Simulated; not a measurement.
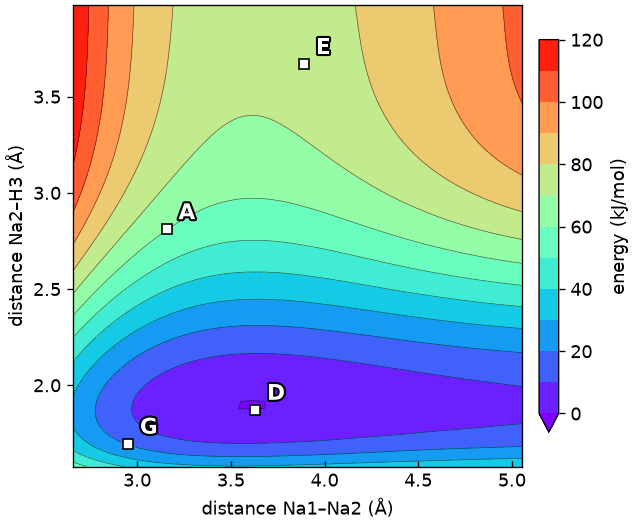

The system Na⁺ + NaH. 
- The first coordinate is: distance Na1–Na2; the second: distance Na2–H3.
- Nothing is relaxed (the angle Na1–Na2–H3 is fixed at 90 degrees).
- The scan uses an 11 × 11 grid.
- Points are written as (first, second).
- Energies are in kJ/mol, from the lowest grid point.
- The restricted reference is unstable at some or all points, so the energies there are unreliable.
- The calculation used RHF-CCSD(T), frozen core/def2-TZVPD.

In the figure: filled contours, lettered points. Between grid points the surface is interpolated.

> Is G the lowest point of the computed grid?

No. G lies 19 kJ/mol above the lowest grid point, which is at (3.631 Å, 1.872 Å).

> Rank the lettered points by energy, lowest first.

D (0 kJ/mol), G (19 kJ/mol), A (60 kJ/mol), E (74 kJ/mol).

> What kind of point is each of A, D, E: minimum, saddle, maximum or slope?

A: on a slope; D: minimum; E: on a slope. (In these two coordinates alone; a stationary point may lie a little off the grid point.)

Timing: the CCSD(T)/def2-TZVPD run behind this (3 atoms in its input) took 29 min of wall time on one thread of Arm Neoverse V2. Command: `dft run input.yaml --threads 1 --pin off --max-ram 2560MiB --backend cpu --events-out ev --progress --plain --runs-dir out`. The host was shared, so the time is rough. The program was a development build.
